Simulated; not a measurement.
**Nudged elastic band, with input and output: CH4N2OSi**

CH4N2OSi, computed with RKS PBE0-D4/def2-SVP.

One setting was made poor on purpose. It belongs to a series of runs on one base structure; here: band between the two ends.

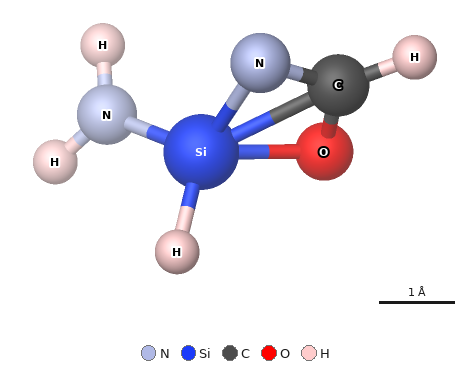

Figure 1. The structure as given in the input (ball-and-stick view, seen at a tilt).

### The input
```yaml
crystal:
  periodic: [false, false, false]
  atoms:
    - { symbol: "N", position_ang: [0.457749, 0.615389, 1.526733] }
    - { symbol: Si, position_ang: [-0.123969, -0.416719, 0.322157] }
    - { symbol: "N", position_ang: [0.875743, -0.706736, -1.113024] }
    - { symbol: C, position_ang: [-0.115293, -0.182645, -1.74143] }
    - { symbol: O, position_ang: [-1.135392, 0.26069, -0.967158] }
    - { symbol: H, position_ang: [0.123977, 0.591422, 2.481524] }
    - { symbol: H, position_ang: [1.062015, 1.405343, 1.335953] }
    - { symbol: H, position_ang: [-0.826297, -1.548506, 0.969531] }
    - { symbol: H, position_ang: [-0.230034, -0.064538, -2.831386] }
basis:
  gaussian: { orbitals: def2-SVP }
hamiltonian:
  xc: pbe0
  dispersion: d4
neb:
  order_check: false
  images: 7
  f_tol: 0.05
  max_iterations: 60
  initial_path: linear
  final_atoms:
    - { symbol: "N", position_ang: [-0.16989696, 0.84552683, 1.90415152] }
    - { symbol: Si, position_ang: [-0.23116283, -0.29573605, 0.79484899] }
    - { symbol: "N", position_ang: [0.92254105, -0.01924756, -0.63689314] }
    - { symbol: C, position_ang: [-0.0889211, 0.09859306, -1.45747779] }
    - { symbol: O, position_ang: [-1.20531804, -0.01505901, -0.86826949] }
    - { symbol: H, position_ang: [-0.60061792, 0.7646557, 2.81820415] }
    - { symbol: H, position_ang: [1.89852832, 0.08346101, -0.88345611] }
    - { symbol: H, position_ang: [-0.41669714, -1.77472722, 0.85595574] }
    - { symbol: H, position_ang: [-0.01995637, 0.26623324, -2.54416386] }
```

Run on 2 threads of Intel Xeon (Sapphire Rapids), 16 GiB of memory available, shared host.

Command:
```bash
dft run input.yaml --threads 2 --pin off --max-ram 3072MiB --backend cpu --events-out ev --progress --plain --runs-dir out
```

### The program's output
```
Engine: dft, x86_64-unknown-linux-gnu
Functional definition: PBE0
  parameter a = 0.25
  parameter kappa = 0.804
  parameter beta = 0.06672455060314922
  exchange = (1 - a)*pbe_x(kappa = kappa, mu = beta*pi^2/3) + a*exact_x
  correlation = pbe_c(beta = beta)
1013 factors; integrals over basis functions are off by at most 3.8e-4 eV
mean field evaluation 1: about -13981.7834 eV, gradient 6.7e1 eV
mean field evaluation 2: about -13974.4492 eV, gradient 8.6e1 eV
mean field evaluation 4: about -13990.3710 eV, gradient 5.9e0 eV
mean field evaluation 8: about -13990.4637 eV, gradient 3.5e-1 eV
mean field evaluation 16: about -13990.4639 eV, gradient 2.1e-5 eV
mean field -13990.46393261 eV, -514.1400664464 hartree, gradient 2.1e-5 eV, S^2 0.000000; 0 other end points of the search recorded, 0 dependent functions left out
the calculation of the forces begins
reference -13990.46395652 eV, -514.1400673249 hartree; 23, 23 occupied and 71, 71 virtual orbitals, 1013 factors
1009 factors; integrals over basis functions are off by at most 1.0e-3 eV
mean field evaluation 32: about -13989.4372 eV, gradient 2.6e-4 eV
mean field -13989.43717317 eV, -514.1023337329 hartree, gradient 4.0e-5 eV, S^2 0.000000; 0 other end points of the search recorded, 0 dependent functions left out
[... from here on the field's lines of each further geometry are left out, up to the last ...]
NEB iter   1: max|band force component| = 5.780e0 eV/Å  barrier→ = 4.6135 eV  barrier← = 3.5898 eV  Δτ_max = 0.2000 Å  (254 SCF iters)
NEB iter   2: max|band force component| = 2.332e0 eV/Å  barrier→ = 3.1846 eV  barrier← = 2.1609 eV  Δτ_max = 0.2000 Å  (232 SCF iters)
NEB iter   3: max|band force component| = 1.120e1 eV/Å  barrier→ = 3.0547 eV  barrier← = 2.0310 eV  Δτ_max = 0.0999 Å  (241 SCF iters)
NEB iter   4: max|band force component| = 1.286e0 eV/Å  barrier→ = 2.5476 eV  barrier← = 1.5239 eV  Δτ_max = 0.2000 Å  (215 SCF iters)
NEB iter   5: max|band force component| = 5.753e0 eV/Å  barrier→ = 2.6596 eV  barrier← = 1.6358 eV  Δτ_max = 0.0984 Å  (216 SCF iters)
NEB iter   6: max|band force component| = 1.345e0 eV/Å  barrier→ = 2.5171 eV  barrier← = 1.4934 eV  Δτ_max = 0.0410 Å  (216 SCF iters)
NEB iter   7: max|band force component| = 6.036e-1 eV/Å  barrier→ = 2.4997 eV  barrier← = 1.4760 eV  Δτ_max = 0.0775 Å  (218 SCF iters)
NEB iter   8: max|band force component| = 3.964e-1 eV/Å  barrier→ = 2.4800 eV  barrier← = 1.4562 eV  CI = image 4  Δτ_max = 0.0560 Å  (218 SCF iters)
NEB iter   9: max|band force component| = 2.507e-1 eV/Å  barrier→ = 2.4911 eV  barrier← = 1.4673 eV  CI = image 4  Δτ_max = 0.0264 Å  (219 SCF iters)
NEB iter  10: max|band force component| = 1.776e-1 eV/Å  barrier→ = 2.4904 eV  barrier← = 1.4667 eV  CI = image 4  Δτ_max = 0.1936 Å  (201 SCF iters)
NEB iter  11: max|band force component| = 3.399e0 eV/Å  barrier→ = 2.4888 eV  barrier← = 1.4651 eV  CI = image 4  Δτ_max = 0.1027 Å  (217 SCF iters)
NEB iter  12: max|band force component| = 1.096e0 eV/Å  barrier→ = 2.4886 eV  barrier← = 1.4649 eV  CI = image 4  Δτ_max = 0.1327 Å  (196 SCF iters)
NEB iter  13: max|band force component| = 3.450e-1 eV/Å  barrier→ = 2.4885 eV  barrier← = 1.4648 eV  CI = image 4  Δτ_max = 0.0342 Å  (181 SCF iters)
NEB iter  14: max|band force component| = 7.505e-2 eV/Å  barrier→ = 2.4885 eV  barrier← = 1.4648 eV  CI = image 4  Δτ_max = 0.0038 Å  (173 SCF iters)
NEB iter  15: max|band force component| = 5.084e-2 eV/Å  barrier→ = 2.4885 eV  barrier← = 1.4648 eV  CI = image 4  Δτ_max = 0.0093 Å  (154 SCF iters)
NEB iter  16: max|band force component| = 7.014e-2 eV/Å  barrier→ = 2.4885 eV  barrier← = 1.4648 eV  CI = image 4  Δτ_max = 0.0046 Å  (153 SCF iters)
the calculation of the forces begins
reference -13989.34556766 eV, -514.0989672924 hartree; 23, 23 occupied and 71, 71 virtual orbitals, 1010 factors
1014 factors; integrals over basis functions are off by at most 9.4e-4 eV
mean field evaluation 992: about -13987.9690 eV, gradient 2.8e-2 eV
mean field -13987.96905004 eV, -514.0483812031 hartree, gradient 9.4e-6 eV, S^2 0.000000; 1 other end points of the search recorded, 0 dependent functions left out
the calculation of the forces begins
reference -13987.96907433 eV, -514.0483820958 hartree; 23, 23 occupied and 71, 71 virtual orbitals, 1014 factors
NEB iter  17: max|band force component| = 3.917e-2 eV/Å  barrier→ = 2.4885 eV  barrier← = 1.4648 eV  CI = image 4  Δτ_max = 0.0000 Å  (345 SCF iters)
```

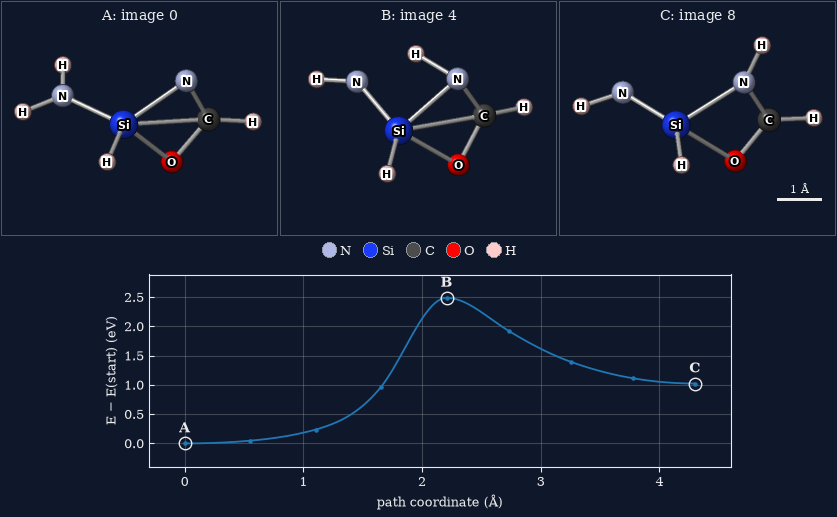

Figure 2. Images of the last band (counted from 0; ball-and-stick, seen at a tilt) above the energy along the path; the line is a cubic interpolation that uses the forces. The highest image is number 4, 2.489 eV above the start and 1.465 eV above the end (the climbing image); the end lies 1.024 eV above the start. The path is 4.30 Å long. The band converged in 17 iterations.

```
Total energy: -13988.13305426 eV, -514.0544082469 hartree
Atom 0 at     0.286155     0.562545     1.516545 Å, force     0.000005    -0.000202     0.000058 eV/Å
Atom 1 at    -0.339553    -0.604183     0.566272 Å, force    -0.000087     0.000072    -0.000082 eV/Å
Atom 2 at     0.958674    -0.220481    -0.651704 Å, force     0.000031     0.000043     0.000031 eV/Å
Atom 3 at    -0.010078     0.111836    -1.478261 Å, force     0.000164     0.000143    -0.000143 eV/Å
Atom 4 at    -1.205462    -0.132767    -1.050810 Å, force    -0.000062    -0.000102     0.000034 eV/Å
Atom 5 at     0.038369     1.026592     2.379845 Å, force     0.000013     0.000097    -0.000017 eV/Å
Atom 6 at     1.147210     0.550907     0.276408 Å, force     0.000014    -0.000002    -0.000030 eV/Å
Atom 7 at    -0.900121    -1.938086     0.885443 Å, force    -0.000009     0.000003     0.000056 eV/Å
Atom 8 at     0.113305     0.597336    -2.460839 Å, force    -0.000070    -0.000053     0.000092 eV/Å
Dipole moment:    -0.184050    -0.009739    -0.069504 e Å
this run last wrote the band of iteration 17 to [file]
```

### The last band as extended XYZ (Å, eV, eV/Å)
```
9
Properties=species:S:1:pos:R:3:forces:R:3 image=0 energy=-13990.62156
N     0.4577    0.6154    1.5267   -0.0001   0.0054   0.0048
Si   -0.1240   -0.4167    0.3222   -0.0034  -0.0076   0.0003
N     0.8757   -0.7067   -1.1130    0.0002  -0.0007  -0.0038
C    -0.1153   -0.1826   -1.7414    0.0017  -0.0005   0.0061
O    -1.1354    0.2607   -0.9672   -0.0011   0.0004  -0.0001
H     0.1240    0.5914    2.4815    0.0011   0.0008   0.0021
H     1.0620    1.4053    1.3360   -0.0011  -0.0024  -0.0041
H    -0.8263   -1.5485    0.9695    0.0017   0.0030  -0.0026
H    -0.2300   -0.0645   -2.8314    0.0010   0.0016  -0.0027
9
Properties=species:S:1:pos:R:3:forces:R:3 image=1 energy=-13990.57495
N     0.4575    0.5432    1.4957    0.0152   0.0024   0.0193
Si   -0.1691   -0.5300    0.3497    0.0242   0.0270  -0.0134
N     0.8873   -0.6451   -1.0671   -0.0070  -0.0257  -0.0348
C    -0.1022   -0.0962   -1.6776   -0.0086  -0.0186  -0.0273
O    -1.2034    0.1420   -0.9264    0.0176   0.0476   0.0008
H     0.0425    0.7995    2.3813   -0.0170  -0.0684   0.0337
H     1.1520    1.2075    1.1733   -0.0010   0.0659   0.0779
H    -0.8363   -1.6908    0.9856    0.0076   0.0388  -0.0093
H    -0.1399    0.2237   -2.7315   -0.0311  -0.0691  -0.0469
9
Properties=species:S:1:pos:R:3:forces:R:3 image=2 energy=-13990.38511
N     0.4133    0.5123    1.4491    0.0376  -0.0424   0.0339
Si   -0.2507   -0.6132    0.3812    0.0807   0.0120  -0.0820
N     0.9040   -0.5662   -0.9682   -0.0308  -0.1921  -0.1766
C    -0.0719   -0.0190   -1.5966   -0.0322  -0.0663  -0.0869
O    -1.2539    0.0263   -0.9313    0.0157   0.1316   0.0397
H     0.1006    0.9735    2.2907   -0.0951  -0.1082   0.0247
H     1.1648    0.9850    0.9558    0.0722   0.2768   0.3358
H    -0.8829   -1.8099    0.9876    0.0247   0.0816   0.0151
H    -0.0348    0.4649   -2.5853   -0.0727  -0.0928  -0.1037
9
Properties=species:S:1:pos:R:3:forces:R:3 image=3 energy=-13989.65490
N     0.3613    0.5347    1.4284    0.2092  -0.1731  -0.4069
Si   -0.3270   -0.6307    0.4445    0.0591  -0.1824  -0.6766
N     0.9422   -0.3788   -0.8016   -0.0101  -0.7188  -0.6944
C    -0.0264    0.0594   -1.5171    0.0379  -0.2204  -0.1982
O    -1.2570   -0.0858   -0.9826   -0.1645   0.1845   0.2385
H     0.1590    1.0456    2.2828    0.3318   0.0195  -0.4576
H     1.0894    0.7285    0.6709   -0.3618   0.9891   2.1449
H    -0.9100   -1.8985    0.9412    0.0155   0.1026   0.1393
H     0.0571    0.5792   -2.4836   -0.1171  -0.0010  -0.0889
9
Properties=species:S:1:pos:R:3:forces:R:3 image=4 energy=-13988.13303
N     0.2862    0.5625    1.5165    0.0000  -0.0002   0.0001
Si   -0.3396   -0.6042    0.5663   -0.0001   0.0001  -0.0001
N     0.9587   -0.2205   -0.6517    0.0000   0.0000   0.0000
C    -0.0101    0.1118   -1.4783    0.0002   0.0001  -0.0001
O    -1.2055   -0.1328   -1.0508   -0.0001  -0.0001   0.0000
H     0.0384    1.0266    2.3798    0.0000   0.0001   0.0000
H     1.1472    0.5509    0.2764    0.0000   0.0000   0.0000
H    -0.9001   -1.9381    0.8854    0.0000   0.0000   0.0001
H     0.1133    0.5973   -2.4608   -0.0001  -0.0001   0.0001
9
Properties=species:S:1:pos:R:3:forces:R:3 image=5 energy=-13988.69784
N     0.1396    0.6137    1.6369   -0.2397   0.1155   0.2749
Si   -0.3287   -0.5679    0.6655    0.0370   0.1006   0.2598
N     0.9296   -0.2291   -0.5950   -0.1180  -0.0571   0.0784
C    -0.0090    0.1216   -1.4770   -0.0805   0.0223   0.0031
O    -1.1829   -0.1630   -1.1258   -0.0155  -0.0276  -0.1081
H    -0.1665    0.9877    2.5170   -0.3076  -0.0919   0.3279
H     1.3919    0.5185   -0.0390    0.6277  -0.1215  -0.8258
H    -0.8677   -1.9417    0.8466    0.0555   0.0273  -0.0370
H     0.1823    0.6138   -2.4463    0.0410   0.0325   0.0269
9
Properties=species:S:1:pos:R:3:forces:R:3 image=6 energy=-13989.22635
N    -0.0314    0.6824    1.7372   -0.1538   0.0812   0.1460
Si   -0.3277   -0.5053    0.7172    0.0081   0.0949   0.0824
N     0.9188   -0.1964   -0.5610   -0.0503   0.0243   0.0032
C     0.0116    0.1124   -1.4770   -0.0231   0.0013   0.0029
O    -1.1628   -0.1758   -1.1420   -0.0287   0.0301   0.0294
H    -0.4350    0.9247    2.6273   -0.2485  -0.1094   0.1816
H     1.6639    0.4442   -0.3031    0.4131  -0.1538  -0.4389
H    -0.7910   -1.9169    0.8323    0.0843   0.0563  -0.0019
H     0.2421    0.5844   -2.4480   -0.0010  -0.0249  -0.0047
9
Properties=species:S:1:pos:R:3:forces:R:3 image=7 energy=-13989.50740
N    -0.2202    0.7574    1.8100   -0.0734   0.0387   0.0492
Si   -0.3294   -0.4176    0.7397    0.0073   0.0735   0.0126
N     0.9504   -0.1145   -0.5365   -0.0165   0.0249  -0.0033
C     0.0508    0.1097   -1.4669   -0.0030   0.0499  -0.0084
O    -1.1266   -0.1255   -1.0788    0.0019   0.0485   0.0629
H    -0.7179    0.8376    2.6856   -0.1321  -0.0695   0.0645
H     1.8750    0.2937   -0.5101    0.1691  -0.1183  -0.1622
H    -0.6662   -1.8676    0.8223    0.0734   0.0236  -0.0141
H     0.2726    0.4806   -2.4822   -0.0267  -0.0713  -0.0011
9
Properties=species:S:1:pos:R:3:forces:R:3 image=8 energy=-13989.59782
N    -0.3598    0.8525    1.8734    0.0003   0.0024   0.0036
Si   -0.3235   -0.2891    0.7634    0.0114   0.0007  -0.0045
N     0.9863   -0.0401   -0.5327   -0.0077  -0.0003   0.0035
C     0.0739    0.0982   -1.4594   -0.0052   0.0002   0.0030
O    -1.1027    0.0097   -0.9966   -0.0011   0.0004  -0.0025
H    -0.8900    0.7826    2.7345    0.0009  -0.0021  -0.0064
H     1.9854    0.0411   -0.6705   -0.0010  -0.0002   0.0018
H    -0.5466   -1.7636    0.8028   -0.0011  -0.0012   0.0009
H     0.2655    0.2624   -2.5319    0.0035   0.0000   0.0004
```

### Key numbers

| quantity | value |
| --- | --- |
| outcome | converged |
| highest image above the start | 2.489 eV |
| highest image above the end | 1.465 eV |
| wall time | 3.1 min (CPU time 6 min) |
| peak memory | 0.21 GiB |

A deliberately poor setting: straight start. Whether the highest image is a saddle point, and of what order, was not checked.
